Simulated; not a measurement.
# O on Mg(0001): change of the work function, part 2 of 4

How does O on the fcc site change the work function of Mg(0001) as the layer fills?

Plane-wave DFT, PBE, built-in PAW.

So far, work function, upper face (eV): step 2 (the clean slab) 3.79.

### 3. Adsorbate added, k-mesh 4×4×1, coverage 0.111 ML

System of this step: O/Mg(0001). The cell holds 37 atoms: 36 Mg and 1 O. Cell: a = 9.630 Å, b = 9.630 Å, c = 26.902 Å, α = 90.0°, β = 90.0°, γ = 60.0°. Vacuum lies along c.

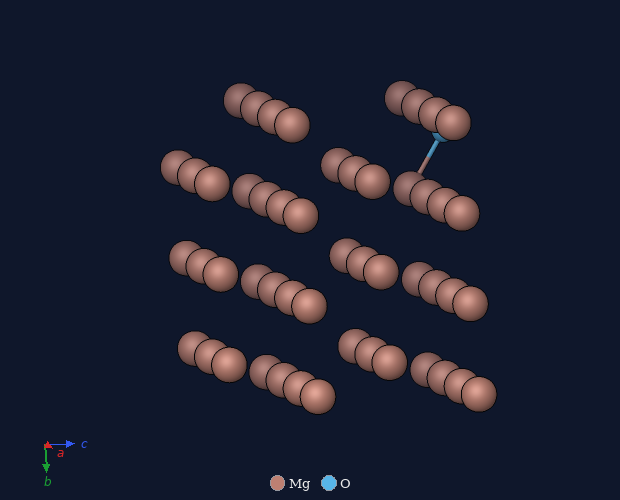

The cell of this step (magnesium pink, oxygen blue). Bonds to atoms that aren't drawn are left out. Some periodic images of atoms are drawn too.

The clean slab as it ended is repeated in the plane and the adsorbate is set on one face; the cell's size fixes the coverage, and the k-mesh shrinks with it to keep the sampling density about even. Adsorbate and upper layers relax, since the dipole depends on the height.

input.yaml

```yaml
crystal:
  lattice:
    - [9.6299999999, 0.0, 0.0]
    - [4.815, 8.3398246384, 0.0]
    - [0.0, 0.0, 26.9023579548]
  atoms:
    - { symbol: Mg, position: [0.2222222222, 0.2222222222, 0.3345431659] }
    - { symbol: Mg, position: [0.0, 0.0, 0.4314313273] }
    - { symbol: Mg, position: [0.2222222222, 0.2222222222, 0.5285089692] }
    - { symbol: Mg, position: [0.0, 0.0, 0.626273979] }
    - { symbol: Mg, position: [0.2222222222, 0.5555555556, 0.3345431659] }
    - { symbol: Mg, position: [0.0, 0.3333333333, 0.4314313273] }
    - { symbol: Mg, position: [0.2222222222, 0.5555555556, 0.5285089692] }
    - { symbol: Mg, position: [0.0, 0.3333333333, 0.626273979] }
    - { symbol: Mg, position: [0.2222222222, 0.8888888889, 0.3345431659] }
    - { symbol: Mg, position: [0.0, 0.6666666667, 0.4314313273] }
    - { symbol: Mg, position: [0.2222222222, 0.8888888889, 0.5285089692] }
    - { symbol: Mg, position: [0.0, 0.6666666667, 0.626273979] }
    - { symbol: Mg, position: [0.5555555556, 0.2222222222, 0.3345431659] }
    - { symbol: Mg, position: [0.3333333333, 0.0, 0.4314313273] }
    - { symbol: Mg, position: [0.5555555556, 0.2222222222, 0.5285089692] }
    - { symbol: Mg, position: [0.3333333333, 0.0, 0.626273979] }
    - { symbol: Mg, position: [0.5555555556, 0.5555555556, 0.3345431659] }
    - { symbol: Mg, position: [0.3333333333, 0.3333333333, 0.4314313273] }
    - { symbol: Mg, position: [0.5555555556, 0.5555555556, 0.5285089692] }
    - { symbol: Mg, position: [0.3333333333, 0.3333333333, 0.626273979] }
    - { symbol: Mg, position: [0.5555555556, 0.8888888889, 0.3345431659] }
    - { symbol: Mg, position: [0.3333333333, 0.6666666667, 0.4314313273] }
    - { symbol: Mg, position: [0.5555555556, 0.8888888889, 0.5285089692] }
    - { symbol: Mg, position: [0.3333333333, 0.6666666667, 0.626273979] }
    - { symbol: Mg, position: [0.8888888889, 0.2222222222, 0.3345431659] }
    - { symbol: Mg, position: [0.6666666667, 0.0, 0.4314313273] }
    - { symbol: Mg, position: [0.8888888889, 0.2222222222, 0.5285089692] }
    - { symbol: Mg, position: [0.6666666667, 0.0, 0.626273979] }
    - { symbol: Mg, position: [0.8888888889, 0.5555555556, 0.3345431659] }
    - { symbol: Mg, position: [0.6666666667, 0.3333333333, 0.4314313273] }
    - { symbol: Mg, position: [0.8888888889, 0.5555555556, 0.5285089692] }
    - { symbol: Mg, position: [0.6666666667, 0.3333333333, 0.626273979] }
    - { symbol: Mg, position: [0.8888888889, 0.8888888889, 0.3345431659] }
    - { symbol: Mg, position: [0.6666666667, 0.6666666667, 0.4314313273] }
    - { symbol: Mg, position: [0.8888888889, 0.8888888889, 0.5285089692] }
    - { symbol: Mg, position: [0.6666666667, 0.6666666667, 0.626273979] }
    - { symbol: O, position: [0.1111111111, 0.1111111111, 0.6654568341] }
kpoints:
  mp_grid: { grid: [4, 4, 1] }
hamiltonian:
  xc: pbe
scf:
  occupations: { method: fermi_dirac, width: 0.1 }
  convergence: { dr2_threshold: 1.0e-08 }
efield:
  axis: 3
  dipole_correction: true
  ramp_position: 0.97
  ramp_width: 0.06
relax:
  f_tol: 0.02
  max_steps: 60
  constraints:
    - { sites: [0, 1, 4, 5, 8, 9, 12, 13, 16, 17, 20, 21, 24, 25, 28, 29, 32, 33] }
output:
  write_potential: true
  write_density: true
  volumetric_format: npy
```

Run with:

```
$ dft run input.yaml --threads 4 --pin off --max-ram 16384MiB --backend cpu --events-out ev --progress --plain --runs-dir out
```

Numbers of over 12 decimals in the logs are rounded to 6 here.

Log:

```text
[...]
Crystal: 37 atoms, lattice volume = 2160.596 Å³
Basis set: ecut = 420 eV, 42167 PW (Γ), exchange–correlation on 144×144×360 points (8 copies of the dense FFT grid, shifted against one another)
Bands: 220, of which v1, the nominal top of the filled ones, is band 183 counted from 1 (182 counted from 0)
Symmetry: 6 space group operations
[...]
k-points: 4 of 16 (time reversal used)
[...]
SCF iter   1: F=—  HF=-69819.816980 eV  |F-HF|=—  |Δ(HF+E_count)|=         —  Δρ=7.64e-4  dr2=8.59e-2  ethr=1.77e-3  p=-0.161 e·Å  D=-1.35e-2 V/Å  ΔV_dip=0.36 eV  dr2_dipole=2.23e-2  V_vac-E_F(+/−)=4.13/3.77 eV  ⟨swp⟩=16.8  Hψ=5400  notcnv=0  defer=12
[...]
SCF iter   7: F=-69819.814454 eV  HF=-69819.814454 eV  |F-HF|=6.65e-9  |Δ(HF+E_count)|=   1.41e-7  Δρ=4.85e-7  dr2=5.69e-9  ethr=2.73e-12  p=-0.157 e·Å  D=-1.32e-2 V/Å  ΔV_dip=0.35 eV  dr2_dipole=1.88e-10  V_vac-E_F(+/−)=4.12/3.76 eV  ⟨swp⟩=10.0  Hψ=5059  notcnv=0
SCF 1 converged in 7 iterations: F = -69819.814454 eV  dr2 = 5.69e-9
[...]
relax step   1: F+E_penalty+E_count = -69819.81445391 eV  Δ(F+E_penalty+E_count) = +0.000e0 eV  max|allowed force component| = 2.133e0 eV/Å  Δτ_max = 0.0000 Å  (7 SCF iters, accepted)
[...]
SCF iter   8: F=-69820.222989 eV  HF=-69820.222989 eV  |F-HF|=1.48e-9  |Δ(HF+E_count)|=   2.59e-8  Δρ=1.19e-7  dr2=4.00e-10  ethr=2.73e-12  p=-0.110 e·Å  D=-9.24e-3 V/Å  ΔV_dip=0.25 eV  dr2_dipole=1.95e-12  V_vac-E_F(+/−)=4.01/3.76 eV  ⟨swp⟩=8.8  Hψ=4478  notcnv=0
SCF 2 converged in 8 iterations: F = -69820.222989 eV  dr2 = 4.00e-10
relax step   2: F+E_penalty+E_count = -69820.22298875 eV  Δ(F+E_penalty+E_count) = -4.085e-1 eV  max|allowed force component| = 1.348e0 eV/Å  Δτ_max = 0.0848 Å  (8 SCF iters, accepted)
SCF iter   1: F=—  HF=-69820.479553 eV  |F-HF|=—  |Δ(HF+E_count)|=         —  Δρ=3.41e-3  dr2=2.86e-1  ethr=4.83e-4  p=-0.110 e·Å  D=-9.24e-3 V/Å  ΔV_dip=0.25 eV  dr2_dipole=1.07e-2  V_vac-E_F(+/−)=4.01/3.76 eV  ⟨swp⟩=6.0  Hψ=1875  notcnv=0  defer=7
[...]
SCF iter   8: F=-69820.396374 eV  HF=-69820.396374 eV  |F-HF|=2.14e-9  |Δ(HF+E_count)|=   3.79e-8  Δρ=1.54e-7  dr2=7.00e-10  ethr=2.73e-12  p=-0.038 e·Å  D=-3.22e-3 V/Å  ΔV_dip=0.09 eV  dr2_dipole=4.69e-12  V_vac-E_F(+/−)=3.85/3.76 eV  ⟨swp⟩=9.0  Hψ=4709  notcnv=0
SCF 3 converged in 8 iterations: F = -69820.396374 eV  dr2 = 7.00e-10
[...]
relax step   3: F+E_penalty+E_count = -69820.39637368 eV  Δ(F+E_penalty+E_count) = -1.734e-1 eV  max|allowed force component| = 4.239e-1 eV/Å  Δτ_max = 0.1441 Å  (8 SCF iters, accepted)
[...]
relax step   4: F+E_penalty+E_count = -69820.42248026 eV  Δ(F+E_penalty+E_count) = -2.611e-2 eV  max|allowed force component| = 6.259e-2 eV/Å  Δτ_max = 0.0439 Å  (7 SCF iters, accepted)
[...]
relax step   5: F+E_penalty+E_count = -69820.42326646 eV  Δ(F+E_penalty+E_count) = -7.862e-4 eV  max|allowed force component| = 3.847e-2 eV/Å  Δτ_max = 0.0441 Å  (7 SCF iters, accepted)
SCF iter   1: F=—  HF=-69820.423846 eV  |F-HF|=—  |Δ(HF+E_count)|=         —  Δρ=1.57e-4  dr2=9.23e-4  ethr=2.53e-6  p=-0.026 e·Å  D=-2.22e-3 V/Å  ΔV_dip=0.06 eV  dr2_dipole=2.09e-5  V_vac-E_F(+/−)=3.82/3.76 eV  ⟨swp⟩=3.0  Hψ=1413  notcnv=0  defer=8
[...]
SCF iter   6: F=-69820.423579 eV  HF=-69820.423579 eV  |F-HF|=4.85e-9  |Δ(HF+E_count)|=   2.59e-8  Δρ=2.08e-7  dr2=9.61e-10  ethr=2.73e-12  p=-0.030 e·Å  D=-2.51e-3 V/Å  ΔV_dip=0.07 eV  dr2_dipole=2.06e-11  V_vac-E_F(+/−)=3.83/3.76 eV  ⟨swp⟩=9.0  Hψ=4648  notcnv=0
SCF 6 converged in 6 iterations: F = -69820.423579 eV  dr2 = 9.61e-10
relax step   6: F+E_penalty+E_count = -69820.42357937 eV  Δ(F+E_penalty+E_count) = -3.129e-4 eV  max|allowed force component| = 9.489e-4 eV/Å  Δτ_max = 0.0138 Å  (6 SCF iters, accepted)
NSCF: frozen V_eff on 4 k-points
[...]
SCF converged after 6 iterations
Free energy (F): -69820.423579 eV
[...]
Internal energy: -69819.821454 eV  (E = F + TS)
E sigma→0 (E₀):  -69820.122517 eV
Entropy (-TS):   -0.602125 eV (-16.274 meV/atom)
Fermi energy:    -0.102014 eV
Dipole field:    D = -0.002511 V/Å  (p = -0.029980 e·Å, saw-weighted, corrected)
Work function:   Φ+ = 3.8317 eV   Φ− = 3.7641 eV
[...]
--- Forces (eV/Å), atoms counted from 1 ---
  atom   1  Mg     0.01917149     0.01106867    -0.03352862
  atom   2  Mg    -0.03121038    -0.01801932     0.05742091
  atom   3  Mg    -0.00000252    -0.00000145     0.00037692
  atom   4  Mg     0.00045375     0.00026197     0.00015984
  atom   5  Mg     0.01031725    -0.00595667    -0.02874136
  atom   6  Mg     0.00000000     0.03603864     0.05742091
  atom   7  Mg     0.00027070    -0.00015629    -0.00059883
  atom   8  Mg    -0.00000000    -0.00052395     0.00015984
  atom   9  Mg    -0.00000000    -0.02213733    -0.03352862
  atom  10  Mg    -0.03808660     0.02198931     0.02334316
  atom  11  Mg     0.00000000     0.00000290     0.00037692
  atom  12  Mg    -0.00018213     0.00010515    -0.00094893
  atom  13  Mg     0.00000000     0.01191333    -0.02874136
  atom  14  Mg     0.03121038    -0.01801932     0.05742091
  atom  15  Mg     0.00000000     0.00031257    -0.00059883
  atom  16  Mg    -0.00045375     0.00026197     0.00015984
  atom  17  Mg    -0.01031725    -0.00595667    -0.02874136
  atom  18  Mg     0.00703183     0.00405983     0.00051136
  atom  19  Mg    -0.00027070    -0.00015629    -0.00059883
  atom  20  Mg     0.00004679     0.00002701     0.00016483
  atom  21  Mg     0.01736280    -0.01002442    -0.01889704
  atom  22  Mg    -0.00000000    -0.00811966     0.00051136
  atom  23  Mg     0.00005601    -0.00003234     0.00052846
  atom  24  Mg    -0.00000000    -0.00005403     0.00016483
  atom  25  Mg    -0.01917149     0.01106867    -0.03352862
  atom  26  Mg    -0.00000000    -0.04397861     0.02334316
  atom  27  Mg     0.00000252    -0.00000145     0.00037692
  atom  28  Mg    -0.00000000    -0.00021030    -0.00094893
  atom  29  Mg     0.00000000     0.02004884    -0.01889704
  atom  30  Mg    -0.00703183     0.00405983     0.00051136
  atom  31  Mg     0.00000000     0.00006467     0.00052846
  atom  32  Mg    -0.00004679     0.00002701     0.00016483
  atom  33  Mg    -0.01736280    -0.01002442    -0.01889704
  atom  34  Mg     0.03808660     0.02198931     0.02334316
  atom  35  Mg    -0.00005601    -0.00003234     0.00052846
  atom  36  Mg     0.00018213     0.00010515    -0.00094893
  atom  37  O      0.00000000     0.00000000     0.00064133
  max |Σ_I F_I| component: 1.34e-5 eV/Å
--- Band table (eV) ---
  k-point 0: bands = [... 179 lower, -0.3786, -0.3424, -0.3424, -0.1870, 0.2923, 0.2923, 0.3396, 0.4998, ... 33 higher]
  k-point 1: bands = [... 179 lower, -0.2415, -0.2380, -0.1558, -0.0012, 0.0911, 0.1189, 0.2633, 0.5898, ... 33 higher]
  k-point 2: bands = [... 179 lower, -0.5693, -0.4965, -0.3458, 0.0149, 0.0244, 0.0722, 0.0743, 0.2932, ... 33 higher]
  k-point 3: bands = [... 179 lower, -0.6437, -0.5616, -0.4966, -0.3035, -0.1990, -0.1639, 0.0094, 0.0861, ... 33 higher]
--- Relaxed structure (6 steps of the walk, 6 accepted, 0 SCFs on fresh bases) ---
  F+E_penalty+E_count = -69820.42357937 eV   max|allowed force component| = 9.489e-4 eV/Å
  atoms:
    - { symbol: Mg, position: [0.222222, 0.222222, 0.334543] }
    - { symbol: Mg, position: [1.1111101403313757e-11, 1.1111101403313757e-11, 0.431431] }
    - { symbol: Mg, position: [0.222667, 0.222667, 0.528333] }
    - { symbol: Mg, position: [0.00153748, 0.00153748, 0.632669] }
    - { symbol: Mg, position: [0.222222, 0.555556, 0.334543] }
    - { symbol: Mg, position: [1.1111084274872951e-11, 0.333333, 0.431431] }
    - { symbol: Mg, position: [0.221854, 0.555740, 0.526853] }
    - { symbol: Mg, position: [0.00153748, 0.330258, 0.632669] }
    - { symbol: Mg, position: [0.222222, 0.888889, 0.334543] }
    - { symbol: Mg, position: [-2.2222224060897133e-11, 0.666667, 0.431431] }
    - { symbol: Mg, position: [0.222667, 0.888000, 0.528333] }
    - { symbol: Mg, position: [0.00207731, 0.665628, 0.627259] }
    - { symbol: Mg, position: [0.555556, 0.222222, 0.334543] }
    - { symbol: Mg, position: [0.333333, 1.1111101403313757e-11, 0.431431] }
    - { symbol: Mg, position: [0.555740, 0.221854, 0.526853] }
    - { symbol: Mg, position: [0.330258, 0.00153748, 0.632669] }
    - { symbol: Mg, position: [0.555556, 0.555556, 0.334543] }
    - { symbol: Mg, position: [0.333333, 0.333333, 0.431431] }
    - { symbol: Mg, position: [0.555740, 0.555740, 0.526853] }
    - { symbol: Mg, position: [0.336830, 0.336830, 0.623386] }
    - { symbol: Mg, position: [0.555556, 0.888889, 0.334543] }
    - { symbol: Mg, position: [0.333333, 0.666667, 0.431431] }
    - { symbol: Mg, position: [0.554196, 0.889569, 0.529994] }
    - { symbol: Mg, position: [0.336830, 0.659672, 0.623386] }
    - { symbol: Mg, position: [0.888889, 0.222222, 0.334543] }
    - { symbol: Mg, position: [0.666667, -2.2222234688031943e-11, 0.431431] }
    - { symbol: Mg, position: [0.888000, 0.222667, 0.528333] }
    - { symbol: Mg, position: [0.665628, 0.00207731, 0.627259] }
    - { symbol: Mg, position: [0.888889, 0.555556, 0.334543] }
    - { symbol: Mg, position: [0.666667, 0.333333, 0.431431] }
    - { symbol: Mg, position: [0.889569, 0.554196, 0.529994] }
    - { symbol: Mg, position: [0.659672, 0.336830, 0.623386] }
    - { symbol: Mg, position: [0.888889, 0.888889, 0.334543] }
    - { symbol: Mg, position: [0.666667, 0.666667, 0.431431] }
    - { symbol: Mg, position: [0.889569, 0.889569, 0.529994] }
    - { symbol: Mg, position: [0.665628, 0.665628, 0.627259] }
    - { symbol: O, position: [0.111111, 0.111111, 0.654991] }
```

The job ended after 5.3 min (4 threads of Intel Xeon Platinum 8259CL at 2.50GHz (Skylake/Cascade Lake), shared host; peak memory 7.7 GiB; 17 min of CPU time).

The steps of the relaxation:

| step | energy less that of the first step (eV) | largest force component (eV/Å) |
| --- | --- | --- |
| 1 | 0.0000 | 2.1332 |
| 2 | -0.4085 | 1.3485 |
| 3 | -0.5819 | 0.4239 |
| 4 | -0.6080 | 0.0626 |
| 5 | -0.6088 | 0.0385 |
| 6 | -0.6091 | 0.0009 |

Forces are held to the 6 operations that the run works with; a distortion that breaks them can't arise in this run.

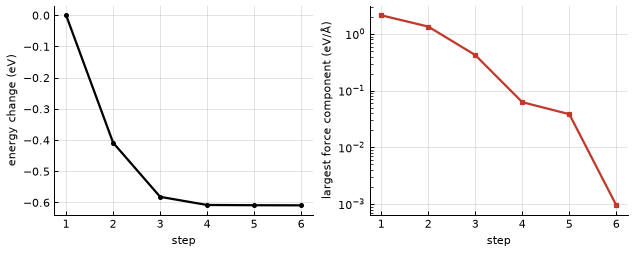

Energy and largest force along the relaxation.

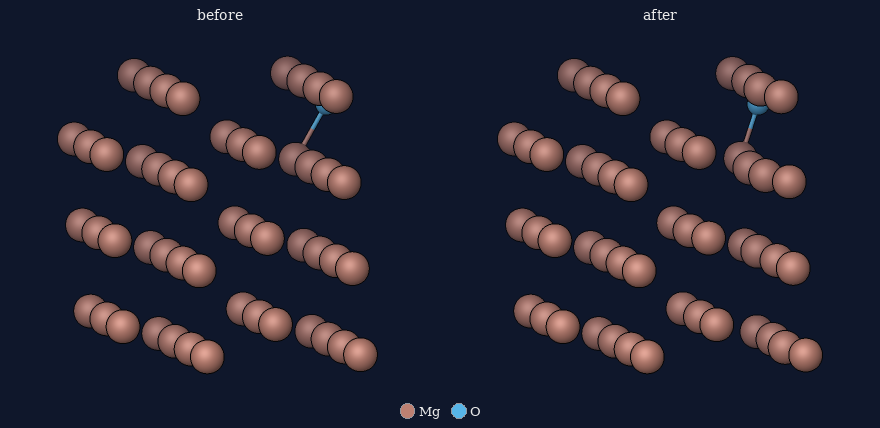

The structure before and after the relaxation, drawn at the same scale. Bonds to atoms that aren't drawn are left out.

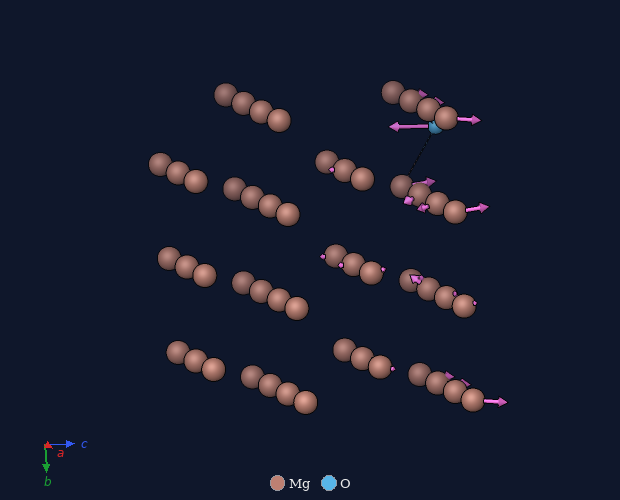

Displacements in the relaxation, exaggerated; the longest in the cell stands for 0.28 Å. Bonds to atoms that aren't drawn are left out. Some periodic images of atoms are drawn too.

The atoms that moved most (Å):

| atom | dx | dy | dz | length |
| --- | --- | --- | --- | --- |
| O37 | 0.000 | 0.000 | -0.282 | 0.282 |
| Mg8 | 0.000 | -0.026 | 0.172 | 0.174 |
| Mg16 | -0.022 | 0.013 | 0.172 | 0.174 |
| Mg4 | 0.022 | 0.013 | 0.172 | 0.174 |
| Mg32 | -0.051 | 0.029 | -0.078 | 0.097 |
| Mg24 | 0.000 | -0.058 | -0.078 | 0.097 |
| Mg20 | 0.051 | 0.029 | -0.078 | 0.097 |
| Mg15 | 0.000 | -0.003 | -0.045 | 0.045 |

Final coordinates:

```
Mg O
1.0
     9.63000    0.00000    0.00000
     4.81500    8.33982    0.00000
     0.00000    0.00000   26.90236
Mg O
36 1
Direct
  0.22222 0.22222 0.33454
  0.00000 0.00000 0.43143
  0.22267 0.22267 0.52833
  0.00154 0.00154 0.63267
  0.22222 0.55556 0.33454
  0.00000 0.33333 0.43143
  0.22185 0.55574 0.52685
  0.00154 0.33026 0.63267
  0.22222 0.88889 0.33454
  0.00000 0.66667 0.43143
  0.22267 0.88800 0.52833
  0.00208 0.66563 0.62726
  0.55556 0.22222 0.33454
  0.33333 0.00000 0.43143
  0.55574 0.22185 0.52685
  0.33026 0.00154 0.63267
  0.55556 0.55556 0.33454
  0.33333 0.33333 0.43143
  0.55574 0.55574 0.52685
  0.33683 0.33683 0.62339
  0.55556 0.88889 0.33454
  0.33333 0.66667 0.43143
  0.55420 0.88957 0.52999
  0.33683 0.65967 0.62339
  0.88889 0.22222 0.33454
  0.66667 0.00000 0.43143
  0.88800 0.22267 0.52833
  0.66563 0.00208 0.62726
  0.88889 0.55556 0.33454
  0.66667 0.33333 0.43143
  0.88957 0.55420 0.52999
  0.65967 0.33683 0.62339
  0.88889 0.88889 0.33454
  0.66667 0.66667 0.43143
  0.88957 0.88957 0.52999
  0.66563 0.66563 0.62726
  0.11111 0.11111 0.65499
```

Numbers from this step:

| Item | Value |
| --- | --- |
| energy at zero smearing | -69820.1225 eV |
| work function, upper face | 3.832 eV |
| work function, lower face | 3.764 eV |
| dipole along the normal | -0.02998 e·Å |
| step between the vacuum levels | 0.06755 eV |

Running mean over 2.60652 Å of the planar mean; the ramp of the sawtooth is left out. The electron's electrostatic potential energy less the Fermi level by z:

| z (Å) | electron's electrostatic potential energy less the Fermi level (eV) |
| --- | --- |
| 4 | 3.76 |
| 6 | 3.61 |
| 8 | -2.10 |
| 10 | -4.03 |
| 12 | -4.01 |
| 14 | -4.01 |
| 16 | -3.81 |
| 18 | -1.65 |
| 20 | 3.73 |
| 22 | 3.83 |

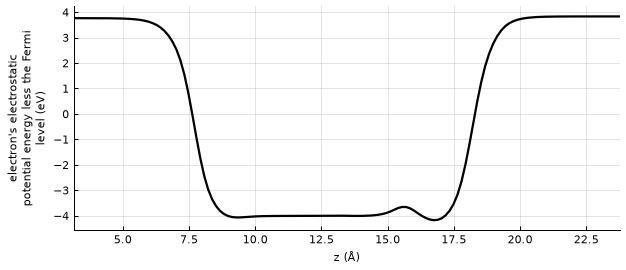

Electron's electrostatic potential energy less the Fermi level, plotted against z.

The relaxation took 6 steps and lowered the energy by 0.61 eV; the largest force on the free atoms ends at 9.5e-4 eV/Å.

The covered face has 3.83 eV, +0.04 eV against the clean one; the bare back face has moved by -0.03 eV, a measure of how thin the slab is.

(Part 2 of 4 ends here.)

[Logs are printed without paths, hosts, clocks, repeated set-up lines and the standing remarks that a program may print on its own settings, such as how far it seeks lower states.]

[Hosts, paths, dates, database ids (printed as entryN), source tags and the programs' standing remarks are cut or masked in the printed files.]

[Maps of the electrostatic potential energy from the program leave out the sawtooth potential of an applied field or a dipole correction, so their vacuum need not be flat; planar profiles and work functions include it.]
